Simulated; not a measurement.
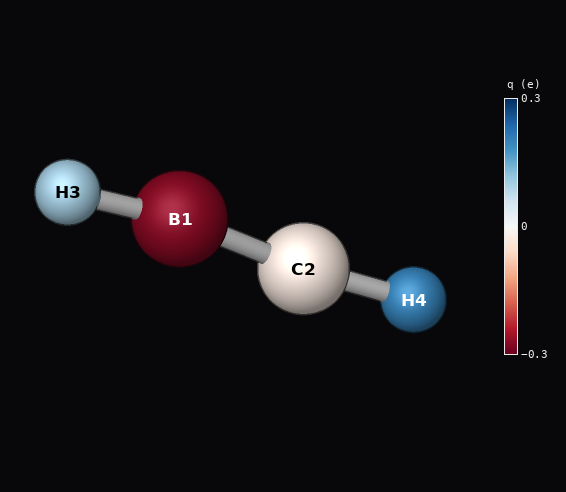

Atoms are coloured by their Mulliken charges. Charge 0, doublet. Geometry: atoms displaced at random (about 0.03 Å) from a stationary point of GFN2-xTB. Method: UKS CAM-B3LYP-D4/def2-TZVPP.

Give the Mulliken charges atom by atom.

```
atom  value (e)
  B1      −0.27
  C2      −0.03
  H3       0.10
  H4       0.20
```

Mulliken values depend strongly on the basis set and can even reverse the polarity of a bond.

The CAM-B3LYP-D4/def2-TZVPP run behind this (4 atoms in its input) needed 2.9 s of wall time on 4 threads (processor not recorded). The program was a development build.
